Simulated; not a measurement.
```sh
dft run in.yaml --threads 2 --pin off --events-out ev --progress --plain --max-ram 4352MiB
```

```yaml
crystal:
  periodic: [false, false, false]
  atoms:
    - {symbol: B, position_ang: [-0.634507, -0.819900, -1.103660]}
    - {symbol: C, position_ang: [-0.011221, -1.068129, 0.171544]}
    - {symbol: N, position_ang: [0.793231, 0.138124, 0.244785]}
    - {symbol: Al, position_ang: [-0.657791, 1.050348, -0.358341]}
    - {symbol: H, position_ang: [0.005358, -1.793170, 0.977591]}
    - {symbol: H, position_ang: [1.775379, 0.053097, 0.022860]}
    - {symbol: H, position_ang: [-1.270448, 2.439627, 0.045224]}
basis:
  gaussian: {orbitals: def2-TZVPP}
correlation: {method: ccsd_t}
```

Work out the structure from the coordinates.

It has 7 atoms: 1 carbon, 3 hydrogen, 1 aluminium, 1 boron and 1 nitrogen (CH3AlBN). The point group is C1.

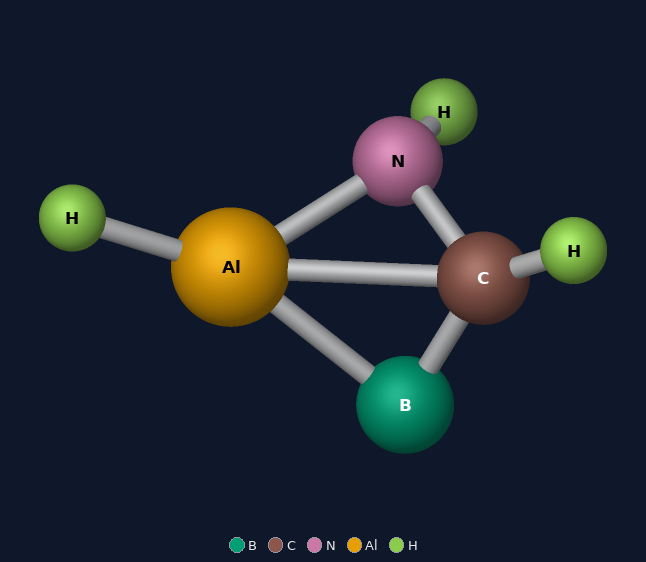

Time and hardware: the CCSD(T)/def2-TZVPP run behind this (7 atoms in its input) took 29 s (wall time) on 2 threads of Arm Neoverse V2. The host was shared, so the time is rough. The program was a development build.
